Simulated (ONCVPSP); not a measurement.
# Run report: Tc, pseudopotential generation

- system: technetium (Tc, Z = 43), core [Ar] 3d10 4s2, reference valence 4p6 4d5 5s2, valence charge 13.
- method: ONCV potential, PBEsol, fully relativistic, made with ONCVPSP 4.0.1

### The input
```
# ATOM AND REFERENCE CONFIGURATION
# atsym  z   nc   nv     iexc    psfile
  Tc 43.00    7    3  -116133      upf
#
#   n    l    f
    1    0    2.00
    2    0    2.00
    2    1    6.00
    3    0    2.00
    3    1    6.00
    3    2   10.00
    4    0    2.00
    4    1    6.00
    4    2    5.00
    5    0    2.00
#
# PSEUDOPOTENTIAL AND OPTIMIZATION
# lmax
    2
#
#   l,   rc,      ep,       ncon, nbas, qcut
    0    2.25    0.00    3    6    2.40
    1    1.80    0.00    4    7    6.20
    2    2.40    0.00    5    9    5.20
#
# LOCAL POTENTIAL
# lloc, lpopt,  rc(5),   dvloc0
    4    2    1.25    3.00
#
# VANDERBILT-KLEINMAN-BYLANDER PROJECTORs
# l, nproj, debl
    0    2    0.60
    1    2    3.30
    2    2    0.90
#
# MODEL CORE CHARGE
# icmod, fcfact, rcfact
    3    4.50    1.65
#
# LOG DERIVATIVE ANALYSIS
# epsh1, epsh2, depsh
   -3.00    5.00    0.02
#
# OUTPUT GRID
# rlmax, drl
    6.00    0.01
#
# TEST CONFIGURATIONS
# ncnf
    4
# nvcnf
#   n    l    f
    3
    4    1    6.00
    4    2    5.00
    5    0    1.00
#
    3
    4    1    6.00
    4    2    5.00
    5    0    0.00
#
    3
    4    1    6.00
    4    2    4.00
    5    0    0.00
#
    3
    4    1    6.00
    4    2    3.00
    5    0    0.00
#
```

Command:
```bash
oncvpspr.x < Tc.dat > Tc.out
```

### The program's output (extracts)
```
ONCVPSP  (Optimized Norm-Conservinng Vanderbilt PSeudopotential)
relativistic version 4.0.1

#   n    l    f        energy (Ha)
    1    0    2.00    -7.6605864D+02
    2    0    2.00    -1.0927936D+02
    2    1    6.00    -9.6444452D+01    -1.0078606D+02
    3    0    2.00    -1.9026746D+01
    3    1    6.00    -1.5037238D+01    -1.5763483D+01
    3    2   10.00    -9.1200790D+00    -9.2597388D+00
    4    0    2.00    -2.6929412D+00
    4    1    6.00    -1.6297211D+00    -1.7385972D+00
    4    2    5.00    -2.4096201D-01    -2.5148209D-01
    5    0    2.00    -1.8673486D-01

Reference configufation results
  iterations    25
  all-electron total energy (Ha)   -4.28402103D+03

Begin loop to  construct optimized pseudo wave functions
and semi-local pseudopoentials for all angular momenta

   Wellstate for l =  0  n =  6 kap= -1
     eigenvalue =   0.4133
     asymptotic potential =   0.9133
     half-point radius =  5.8992

Calculating optimized projector #   1

 for l=   0

    Fraction of norm inside rc  0.182603
    Optimizing pswf for qcut=   2.40 a_B^-1,  ecut=   2.88 Ha
    Residual kinetic energy error=  1.27D-03 Ha

    Energy error per electron        Cutoff
         Ha          eV             Ha
         0.01000     0.27211        1.84
         0.00100     0.02721        3.00
         0.00010     0.00272        8.39
         0.00001     0.00027       19.76

Calculating optimized projector #   2

 for l=   0

    Fraction of norm inside rc  0.153631
    Optimizing pswf for qcut=   2.40 a_B^-1,  ecut=   2.88 Ha
    Residual kinetic energy error=  5.35D-03 Ha

    Energy error per electron        Cutoff
         Ha          eV             Ha
         0.01000     0.27211        2.56
         0.00100     0.02721       13.89
         0.00010     0.00272       27.15
         0.00001     0.00027       52.05

   Wellstate for l =  1  n =  6 kap= -2
     eigenvalue =   1.6703
     asymptotic potential =   2.1703
     half-point radius =  3.5756

Calculating optimized projector #   1

 for l=   1

    Fraction of norm inside rc  0.914153
    Optimizing pswf for qcut=   6.20 a_B^-1,  ecut=  19.21 Ha
    Residual kinetic energy error=  1.56D-06 Ha

    Energy error per electron        Cutoff
         Ha          eV             Ha
         0.01000     0.27211       10.40
         0.00100     0.02721       13.33
         0.00010     0.00272       15.61
         0.00001     0.00027       17.57

Calculating optimized projector #   2

 for l=   1

    Fraction of norm inside rc  0.120952
    Optimizing pswf for qcut=   6.20 a_B^-1,  ecut=  19.21 Ha
    Residual kinetic energy error=  6.71D-05 Ha

    Energy error per electron        Cutoff
         Ha          eV             Ha
         0.01000     0.27211        9.90
         0.00100     0.02721       12.89
         0.00010     0.00272       16.28
         0.00001     0.00027       54.39

   Wellstate for l =  1  n =  6 kap=  1
     eigenvalue =   1.5614

Calculating optimized projector #   1

 for l=   1

    Fraction of norm inside rc  0.926093
    Optimizing pswf for qcut=   6.20 a_B^-1,  ecut=  19.21 Ha
    Residual kinetic energy error=  4.54D-06 Ha

    Energy error per electron        Cutoff
         Ha          eV             Ha
         0.01000     0.27211       11.01
         0.00100     0.02721       14.07
         0.00010     0.00272       16.42
         0.00001     0.00027       18.99

Calculating optimized projector #   2

 for l=   1

    Fraction of norm inside rc  0.127961
    Optimizing pswf for qcut=   6.20 a_B^-1,  ecut=  19.21 Ha
    Residual kinetic energy error=  4.50D-05 Ha

    Energy error per electron        Cutoff
         Ha          eV             Ha
         0.01000     0.27211       10.40
         0.00100     0.02721       13.49
         0.00010     0.00272       16.53
         0.00001     0.00027       52.62

   Wellstate for l =  2  n =  5 kap= -3
     eigenvalue =   0.6590
     asymptotic potential =   1.1590
     half-point radius =  3.8658

Calculating optimized projector #   1

 for l=   2

    Fraction of norm inside rc  0.824783
    Optimizing pswf for qcut=   5.19 a_B^-1,  ecut=  13.48 Ha
    Residual kinetic energy error=  9.31D-04 Ha

    Energy error per electron        Cutoff
         Ha          eV             Ha
         0.01000     0.27211       10.76
         0.00100     0.02721       13.98
         0.00010     0.00272       43.67
         0.00001     0.00027       52.16

Calculating optimized projector #   2

 for l=   2

    Fraction of norm inside rc  0.209229
    Optimizing pswf for qcut=   5.19 a_B^-1,  ecut=  13.48 Ha
    Residual kinetic energy error=  1.56D-03 Ha

    Energy error per electron        Cutoff
         Ha          eV             Ha
         0.01000     0.27211       11.19
         0.00100     0.02721       14.22
         0.00010     0.00272       31.78
         0.00001     0.00027       56.44

   Wellstate for l =  2  n =  5 kap=  2
     eigenvalue =   0.6485

Calculating optimized projector #   1

 for l=   2

    Fraction of norm inside rc  0.832705
    Optimizing pswf for qcut=   5.19 a_B^-1,  ecut=  13.48 Ha
    Residual kinetic energy error=  9.92D-04 Ha

    Energy error per electron        Cutoff
         Ha          eV             Ha
         0.01000     0.27211       10.82
         0.00100     0.02721       14.11
         0.00010     0.00272       44.23
         0.00001     0.00027       52.33

Calculating optimized projector #   2

 for l=   2

    Fraction of norm inside rc  0.208663
    Optimizing pswf for qcut=   5.19 a_B^-1,  ecut=  13.48 Ha
    Residual kinetic energy error=  1.64D-03 Ha

    Energy error per electron        Cutoff
         Ha          eV             Ha
         0.01000     0.27211       11.24
         0.00100     0.02721       14.29
         0.00010     0.00272       32.44
         0.00001     0.00027       56.82

Construct Vanderbilt / Kleinmman-Bylander projectors

B matrix Hermiticity error, ll=  0  kap= -1
   1   2    2.1554D-05

  Orthonormal projector coefficients  6.1467E+00  1.4143E+00

B matrix Hermiticity error, ll=  1  kap= -2
   1   2   -3.7439D-04

  Orthonormal projector coefficients  1.0387E+00 -9.4419E-01

B matrix Hermiticity error, ll=  1  kap=  1
   1   2   -3.9456D-04

  Orthonormal projector coefficients -1.1732E+00  9.4061E-01

B matrix Hermiticity error, ll=  2  kap= -3
   1   2    8.3673D-05

  Orthonormal projector coefficients -1.6787E+00 -9.3961E-01

B matrix Hermiticity error, ll=  2  kap=  2
   1   2    8.4780D-05

  Orthonormal projector coefficients -1.7135E+00 -9.5881E-01

 Orthonormal scalar projector coefficients, l =  1
 -1.0175E+00  1.0040E+00 -1.2122E-03  2.3030E-04

 Orthonormal spin-orbit projector coefficients, l =  1
  2.1569E-01  3.3840E-02 -2.5263E-02 -6.1862E-03

 Orthonormal scalar projector coefficients, l =  2
 -1.6926E+00 -9.4730E-01 -4.4669E-05 -1.2466E-05

 Orthonormal spin-orbit projector coefficients, l =  2
  1.7387E-02  8.7502E-03 -3.8868E-03 -6.7106E-04

Model core correction analysis
  based on d2Exc/dn_idn_j

d2excae - all-electron derivatives

   -2.169823D-02   -1.411083D-02   -2.061198D-03
   -1.411088D-02   -1.429452D-02   -7.648723D-03
   -2.061137D-03   -7.647443D-03   -2.237213D-02

d2excps - pseudofunction derivatives with no core correction

   -3.817612D-02   -2.122341D-02   -2.485211D-03
   -2.122378D-02   -2.194959D-02   -1.003490D-02
   -2.485105D-03   -1.003280D-02   -2.604313D-02

rms 2nd derivative error    7.122131E-03

rmatch, rhocmatch    0.7950    9.7043

Teter function model core charge with specified parameters

d2excps - pseudofunction derivatives with core correction

   -2.546046D-02   -1.718166D-02   -2.365076D-03
   -1.718153D-02   -2.030931D-02   -1.000664D-02
   -2.364955D-03   -1.000453D-02   -2.604709D-02

rms 2nd derivative error    3.231728E-03

Pseudoatom total energy  -56.697956

Diagnostic tests using Vanderbilt-Kleinman-Bylander pseudopotentials
  relativistic with J = L +/- 1/2 projectors

   l  kap   rcore       rmatch      e in        delta e    norm test   slope test

   0  -1   2.2510872   2.3194351  -0.1867349  -0.0000145   0.9999417   1.0001538
   0  -1   2.2510872   2.3194351   0.4132651   0.0001689   0.9984139   0.9984139

   1  -2   1.8041267   1.8589039  -1.6297211  -0.0000007   1.0001315   1.0001383
   1   1   1.8041267   1.8589039  -1.7385972   0.0000016   1.0001410   1.0001386
   1  -2   1.8041267   1.8589039   1.6702789   0.0000416   1.0001620   1.0001620
   1   1   1.8041267   1.8589039   1.6491194   0.0000434   1.0001586   1.0001586

   2  -3   2.4041973   2.4771939  -0.2409620  -0.0000013   1.0000663   1.0000765
   2   2   2.4041973   2.4771939  -0.2514821  -0.0000001   1.0000713   1.0000690
   2  -3   2.4041973   2.4771939   0.6590380   0.0000049   1.0001391   1.0001391
   2   2   2.4041973   2.4771939   0.6538678   0.0000059   1.0001375   1.0001375

Diagnostic tests using Vanderbilt-Kleinman-Bylander pseudopotentials
  relativistic with scalar and spin-orbit non-local projectors

   l  kap   rcore       rmatch      e in        delta e    norm test   slope test

   0  -1   2.2510872   2.3194351  -0.1867349  -0.0000145   0.9999417   1.0001538
   0  -1   2.2510872   2.3194351   0.4132651   0.0001689   0.9984139   0.9984139

   1  -2   1.8041267   1.8589039  -1.6297211  -0.0000255   1.0001312   1.0001266
   1   1   1.8041267   1.8589039  -1.7385972  -0.0000223   1.0001398   1.0001273
   1  -2   1.8041267   1.8589039   1.6702789   0.0000377   1.0001650   1.0001650
   1   1   1.8041267   1.8589039   1.6491194   0.0000377   1.0001621   1.0001621

   2  -3   2.4041973   2.4771939  -0.2409620   0.0000043   1.0000614   1.0000847
   2   2   2.4041973   2.4771939  -0.2514821   0.0000056   1.0000662   1.0000768
   2  -3   2.4041973   2.4771939   0.6590380   0.0000105   1.0001426   1.0001426
   2   2   2.4041973   2.4771939   0.6538678   0.0000113   1.0001410   1.0001410

Ghost test for J = L + 1/2

 Testing for bound ghosts
   n   l    E NL Schr. Eq   E Basis Diag.   E Cutoff

   1   0       -0.186749       -0.177643     24.43

   2   1       -1.629722       -1.629711     68.85

   3   2       -0.240963       -0.240748     76.79

 Testing for highly-localized positive-energy ghosts
       l    <radius>/rc     E Basis Diag.   E Cutoff

       0        0.296412        0.434400     24.43  WARNING - GHOST(+)

Ghost test for J = L - 1/2

 Testing for bound ghosts
   n   l    E NL Schr. Eq   E Basis Diag.   E Cutoff

   1   0       -0.186749       -0.177643     24.43

   2   1       -1.738596       -1.738586     68.85

   3   2       -0.251482       -0.251296     76.79

 Testing for highly-localized positive-energy ghosts
       l    <radius>/rc     E Basis Diag.   E Cutoff

       0        0.296412        0.434400     24.43  WARNING - GHOST(+)

Test configuration 0

   n   l kap    f        eae           eps        diff
   1   0  -1  2.0000 -766.05864262
   2   0  -1  2.0000 -109.27936264
   2   1  -2  4.0000  -96.44445198
   2   1   1  2.0000 -100.78605874
   3   0  -1  2.0000  -19.02674577
   3   1  -2  4.0000  -15.03723828
   3   1   1  2.0000  -15.76348315
   3   2  -3  6.0000   -9.12007896
   3   2   2  4.0000   -9.25973879
   4   0  -1  2.0000   -2.69294123
   4   1  -2  4.0000   -1.62972109   -1.62972180   -7.11E-07
   4   1   1  2.0000   -1.73859722   -1.73859560    1.62E-06
   4   2  -3  3.0000   -0.24096201   -0.24096330   -1.29E-06
   4   2   2  2.0000   -0.25148209   -0.25148216   -7.93E-08
   5   0  -1  2.0000   -0.18673486   -0.18674937   -1.45E-05

    Total energies and differences
      AE_ref= -4.28402103E+03  AE_tst= -4.28402103E+03  dif=  0.00E+00
      PS_ref= -5.66979561E+01  PS_tst= -5.66979561E+01  dif= -2.84E-13
      PSP excitation error=  2.84E-13

Test configuration 1

   n   l kap    f        eae           eps        diff
   1   0  -1  2.0000 -766.33843642
   2   0  -1  2.0000 -109.55586397
   2   1  -2  4.0000  -96.72114104
   2   1   1  2.0000 -101.06281622
   3   0  -1  2.0000  -19.30388722
   3   1  -2  4.0000  -15.31436609
   3   1   1  2.0000  -16.04060609
   3   2  -3  6.0000   -9.39697193
   3   2   2  4.0000   -9.53662625
   4   0  -1  2.0000   -2.97138891
   4   1  -2  4.0000   -1.90873123   -1.90637961    2.35E-03
   4   1   1  2.0000   -2.01748435   -2.01502475    2.46E-03
   4   2  -3  3.0000   -0.51438148   -0.51386167    5.20E-04
   4   2   2  2.0000   -0.52526005   -0.52473378    5.26E-04
   5   0  -1  1.0000   -0.42001754   -0.42037995   -3.62E-04

    Total energies and differences
      AE_ref= -4.28402103E+03  AE_tst= -4.28371980E+03  dif=  3.01E-01
      PS_ref= -5.66979561E+01  PS_tst= -5.63965655E+01  dif=  3.01E-01
      PSP excitation error= -1.62E-04

Test configuration 2

   n   l kap    f        eae           eps        diff
   1   0  -1  2.0000 -766.66004557
   2   0  -1  2.0000 -109.87273763
   2   1  -2  4.0000  -97.03828431
   2   1   1  2.0000 -101.38005914
   3   0  -1  2.0000  -19.62129120
   3   1  -2  4.0000  -15.63174008
   3   1   1  2.0000  -16.35798989
   3   2  -3  6.0000   -9.71404674
   3   2   2  4.0000   -9.85369875
   4   0  -1  2.0000   -3.28903398
   4   1  -2  4.0000   -2.22635111   -2.22030341    6.05E-03
   4   1   1  2.0000   -2.33512814   -2.32878499    6.34E-03
   4   2  -3  3.0000   -0.82193051   -0.82044844    1.48E-03
   4   2   2  2.0000   -0.83329485   -0.83179302    1.50E-03
   5   0  -1  0.0000   -0.67349867   -0.67349867    0.00E+00

    Total energies and differences
      AE_ref= -4.28402103E+03  AE_tst= -4.28317440E+03  dif=  8.47E-01
      PS_ref= -5.66979561E+01  PS_tst= -5.58505311E+01  dif=  8.47E-01
      PSP excitation error= -7.98E-04

Test configuration 3

   n   l kap    f        eae           eps        diff
   1   0  -1  2.0000 -767.19864087
   2   0  -1  2.0000 -110.41801993
   2   1  -2  4.0000  -97.58318304
   2   1   1  2.0000 -101.92483350
   3   0  -1  2.0000  -20.16063892
   3   1  -2  4.0000  -16.17099117
   3   1   1  2.0000  -16.89745238
   3   2  -3  6.0000  -10.25422561
   3   2   2  4.0000  -10.39395672
   4   0  -1  2.0000   -3.80517275
   4   1  -2  4.0000   -2.73199265   -2.72338899    8.60E-03
   4   1   1  2.0000   -2.84330233   -2.83416579    9.14E-03
   4   2  -3  2.4000   -1.28576265   -1.28016610    5.60E-03
   4   2   2  1.6000   -1.29858915   -1.29284130    5.75E-03
   5   0  -1  0.0000   -1.01472887   -1.01472887    0.00E+00

    Total energies and differences
      AE_ref= -4.28402103E+03  AE_tst= -4.28212016E+03  dif=  1.90E+00
      PS_ref= -5.66979561E+01  PS_tst= -5.47995827E+01  dif=  1.90E+00
      PSP excitation error=  2.50E-03

Test configuration 4

   n   l kap    f        eae           eps        diff
   1   0  -1  2.0000 -767.80758544
   2   0  -1  2.0000 -111.03559578
   2   1  -2  4.0000  -98.20035763
   2   1   1  2.0000 -102.54186874
   3   0  -1  2.0000  -20.76771579
   3   1  -2  4.0000  -16.77788811
   3   1   1  2.0000  -17.50473171
   3   2  -3  6.0000  -10.86256857
   3   2   2  4.0000  -11.00243994
   4   0  -1  2.0000   -4.37473165
   4   1  -2  4.0000   -3.28801777   -3.27450092    1.35E-02
   4   1   1  2.0000   -3.40261961   -3.38821305    1.44E-02
   4   2  -3  1.8000   -1.79802661   -1.78446151    1.36E-02
   4   2   2  1.2000   -1.81236016   -1.79843479    1.39E-02
   5   0  -1  0.0000   -1.38981477   -1.38981477    0.00E+00

    Total energies and differences
      AE_ref= -4.28402103E+03  AE_tst= -4.28057651E+03  dif=  3.44E+00
      PS_ref= -5.66979561E+01  PS_tst= -5.32652525E+01  dif=  3.43E+00
      PSP excitation error=  1.18E-02
```

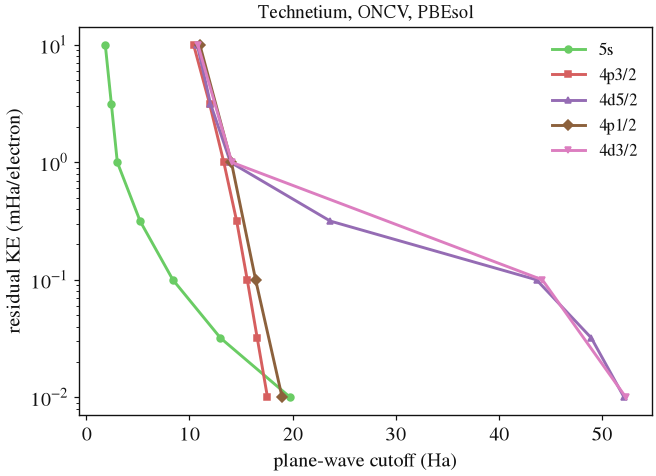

**Figure 1.** Residual kinetic energy of the pseudo-waves (the first of each channel, and further valence shells) beyond the plane-wave cutoff, as the generator prints it.

- Cutoffs for 1 mHa per electron: 4d3/2: 14 Ha; 4p1/2: 14 Ha; 4d5/2: 14 Ha; 4p3/2: 13 Ha; 5s: 3.0 Ha.
- Cutoffs for the occupied states: 14 Ha for 1 mHa and 44 Ha for 0.1 mHa per electron. The first is set by 4d3/2.

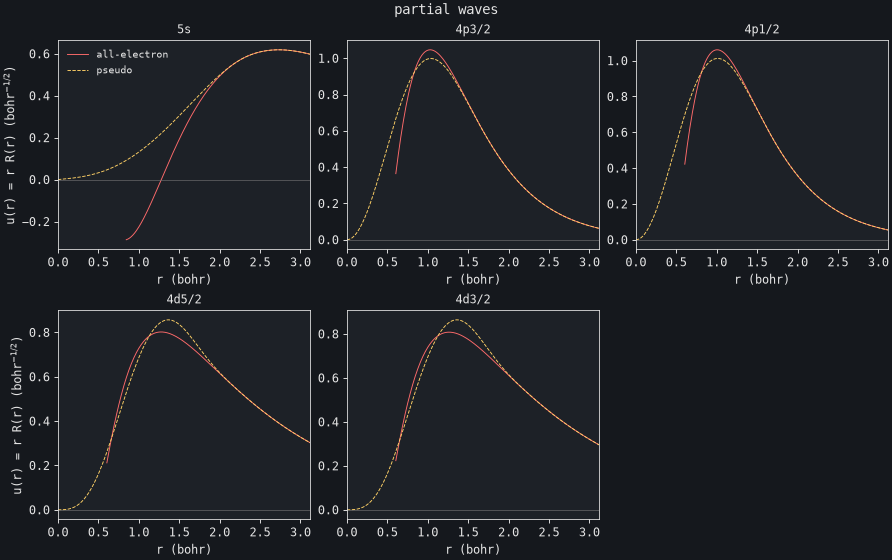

**Figure 2.** Pseudo-waves (dashed) against the all-electron radial functions (solid). The innermost oscillations of some all-electron curves aren't drawn. Reference configuration 4p6 4d5 5s2.

- Matching radii: 5s at 2.25 bohr; 4p3/2 at 1.80 bohr; 4p1/2 at 1.80 bohr; 4d5/2 at 2.40 bohr; 4d3/2 at 2.40 bohr. The curves merge smoothly, so the plot gives these only roughly.
- Nodes of the pseudo-waves: 5s has no node; 4p3/2 has no node; 4p1/2 has no node; 4d5/2 has no node; 4d3/2 has no node.
- Cutoffs needed: 14 Ha (loose) and 44 Ha (tight), as the cutoffs at which the residual kinetic energy of the hardest occupied pseudo-wave falls to 1 and 0.1 mHa per electron.

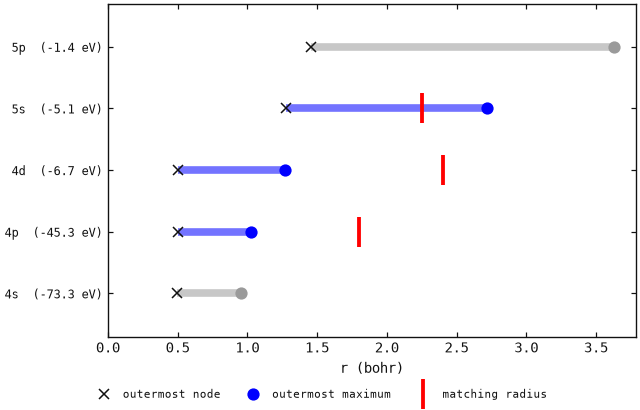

**Figure 3.** Outer shells of the all-electron reference atom: each bar runs from the outermost node (or the nucleus) to the outermost maximum of u(r); the tick is the radius chosen for the pseudo-wave. Shells without a tick have no pseudo-wave of their own. Levels, nodes and maxima are from ld1.x, scalar-relativistic.

- Radii against the shells: 4p: 1.80 bohr, outside the maximum; 4d: 2.40 bohr, outside the maximum; 5s: 2.25 bohr, between node and maximum.

### Results in brief

- outcome: generated
- cutoffs needed: 14 Ha and 44 Ha (the cutoffs at which the residual kinetic energy of the hardest occupied pseudo-wave falls to 1 and 0.1 mHa per electron)
- ghost test: no bound ghost flagged; GHOST(+) flagged for s at 11.8 eV
- largest excitation error: +321 meV (all-electron minus pseudo) for 4p6 4d3 5s0, out of 4 test configurations
- rms error of d²Exc/dni dnj: 7.12 mHa without and 3.23 mHa with the model core
- range over which the phases arctan(r R′/R) at the test radius agree within 0.05 rad (a looser test near the poles than one of phase shifts): s: between about -2.2 and 3.7 Ha; p3/2: over the whole range computed; p1/2: over the whole range computed; d5/2: over the whole range computed; d3/2: over the whole range computed; f7/2: not judged, local potential alone; f5/2: not judged, local potential alone
- hardware: 1 CPU thread, shared host
- wall time: 7.5 s

### Notes

An excitation error of 321 meV in its own tests makes this a poorly transferable potential.
